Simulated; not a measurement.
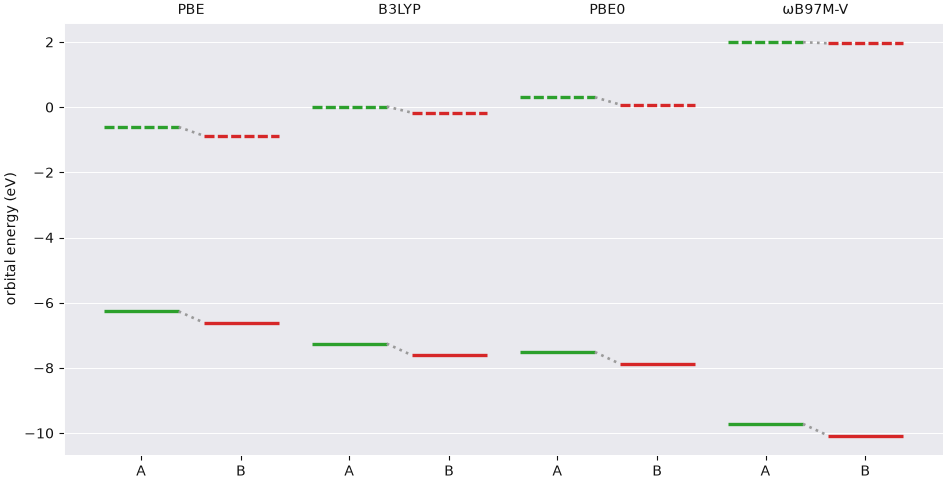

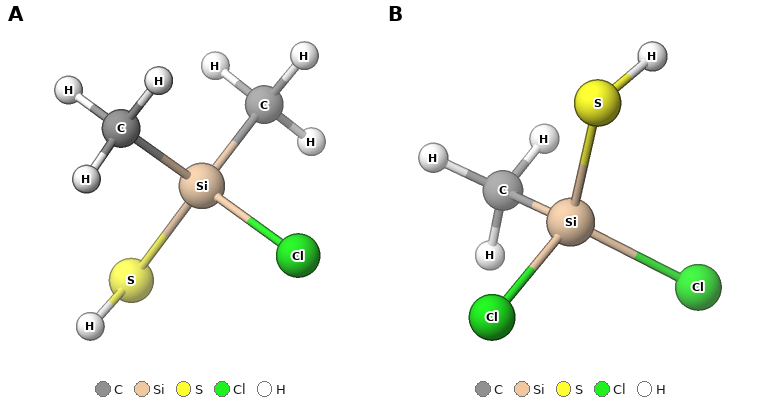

One change: A, C₂H₇ClSSi (SMILES C[Si](C)(S)Cl), becomes B, CH₄Cl₂SSi (SMILES C[Si](S)(Cl)Cl). CH₃ on Si is replaced by Cl. HOMO (solid) and LUMO (dashed) computed in def2-TZVPP at PBE0-D4/def2-TZVP geometries, both minima by their frequencies, gas phase. Empty levels above zero depend strongly on the basis.

What does the change do to HOMO and LUMO?

Answer. PBE: the HOMO falls by 0.34 eV, the LUMO falls by 0.27 eV, and the separation goes from 5.66 to 5.73 eV. B3LYP: the HOMO falls by 0.35 eV, the LUMO falls by 0.19 eV, and the separation goes from 7.27 to 7.44 eV. PBE0: the HOMO falls by 0.36 eV, the LUMO falls by 0.22 eV, and the separation goes from 7.82 to 7.96 eV. ωB97M-V: the HOMO falls by 0.36 eV, the LUMO falls by 0.03 eV, and the separation goes from 11.71 to 12.04 eV.

Do the functionals agree on the effect?

Answer. They agree on the direction for both levels; the HOMO shift lies between −0.36 and −0.34 eV and the LUMO shift between −0.27 and −0.03 eV, while the separations themselves differ by up to 6.3 eV between functionals.
